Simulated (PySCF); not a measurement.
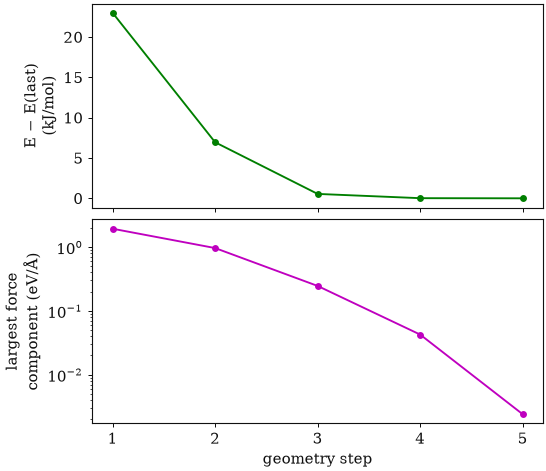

History of a geometry optimisation. The start has point group D∞h, which is kept. A held symmetry can leave a saddle point.

System: PdH2 molecule, multiplicity 3.
Method: UKS-based PBE0, Pd def2-TZVP with ECP28, H def2-TZVP; non-relativistic Hamiltonian with scalar-relativistic core potentials; density fitting (PySCF 2.14.0).

How did it end, and what did it gain?

Answer. The optimisation met its thresholds at geometry 5, counting the start as the first. The energy fell by about 23 kJ/mol from the first step to the last. The largest force component goes from about 1.9 eV/Å at the start to 2.4 × 10⁻³ eV/Å at the end.

Cost: the PySCF run behind this (3 atoms in its input) took 1.9 s of wall time on 4 threads (processor not recorded).
